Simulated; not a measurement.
Consider GaAs.

```cif
data_structure
_symmetry_space_group_name_H-M 'P 1'
_symmetry_Int_Tables_number 1
_cell_length_a 3.9873
_cell_length_b 3.9873
_cell_length_c 5.6813
_cell_angle_alpha 90.000
_cell_angle_beta 90.000
_cell_angle_gamma 90.000
_cell_volume 90.32
loop_
_atom_site_label
_atom_site_type_symbol
_atom_site_fract_x
_atom_site_fract_y
_atom_site_fract_z
_atom_site_occupancy
Ga1 Ga 0.00000 0.00000 0.00000 1
Ga2 Ga 0.50000 0.50000 0.50000 1
As1 As 0.50000 0.00000 0.25000 1
As2 As 0.00000 0.50000 0.75000 1
```

Space group I-4m2; a generated structure, not necessarily the stable one.

Computed with an electronic-structure code, DFT LDA, scalar-relativistic, plane waves, PAW.

### Predict the valence pseudo-density and electron localisation function between the atoms.

Ga–As (2.45 Å): ρ is about 0.49 e/Å³ halfway; the ELF peaks at about 0.80 between the atoms, as expected for a covalent bond.

### Metal or insulator at this level of theory?

It is gapped, with a Kohn–Sham gap of 0.27 eV on the k-point mesh, an upper bound to the gap of this method.

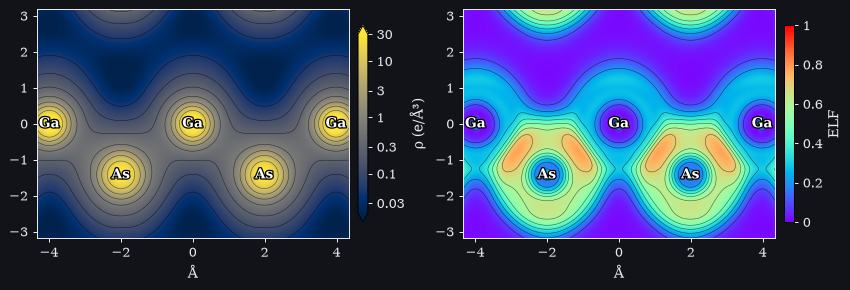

Computed valence pseudo-density and electron localisation function on the (100) plane of the conventional cell, in this order. 

In a PAW calculation such maps are meaningful between the atoms, not at the nuclei.

Run time: the LDA single point behind this (2 atoms in its input) took 6.4 s on 4 threads of Intel Xeon Platinum 8488C (Sapphire Rapids), with a peak memory of 0.77 GiB. The command was `dft run input.yaml --threads 4 --pin off --max-ram 6144MiB --backend cpu --events-out ev --progress --plain --runs-dir out`. The host was shared, and the program was a development build.
